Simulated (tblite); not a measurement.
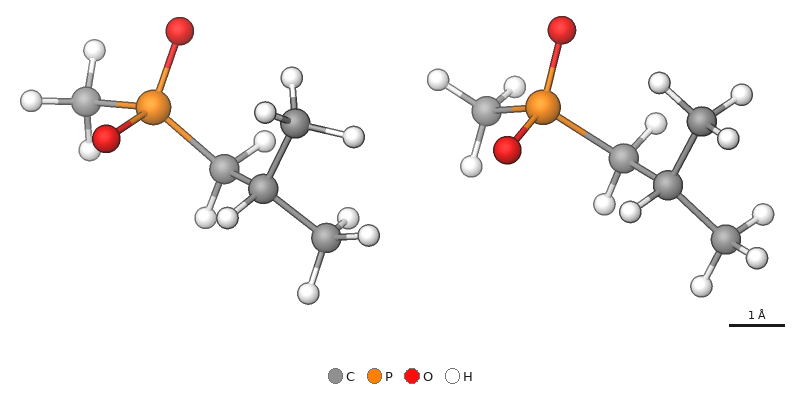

Two geometries of C₅H₁₂O₂P (charge −1), drawn at one scale. One is the start of a relaxation, the other its converged end. Style: ball-and-stick. Shown from a free direction.

The calculation used GFN2-xTB geometry optimisation, gas phase (tblite 0.8.0). 

> Which geometry has the lower energy?

The right one is the relaxed one. Over 98 geometry steps the energy falls by 161.4 kJ/mol. An H atom moves most after the best rigid fit: 0.98 Å. By element the largest moves are H 0.98 Å, O 0.46 Å, P 0.34 Å, C 0.20 Å. Near-neighbour distances that change, for instance: O–P 1.710 → 1.492 Å, C–P 1.781 → 1.881 Å, C–P 1.816 → 1.872 Å, C–H 1.134 → 1.092 Å. Among the angles between lasting bonds that change: C–P–C 112.9° → 98.2°, O–P–O 111.4° → 118.8°, C–P–O 104.0° → 109.4°. Groups turn about C–C by about 50°, C–P by about 45°, C–C by about 20°. Cost: 0.74 s on 1 thread of Arm Neoverse V1 (shared host).
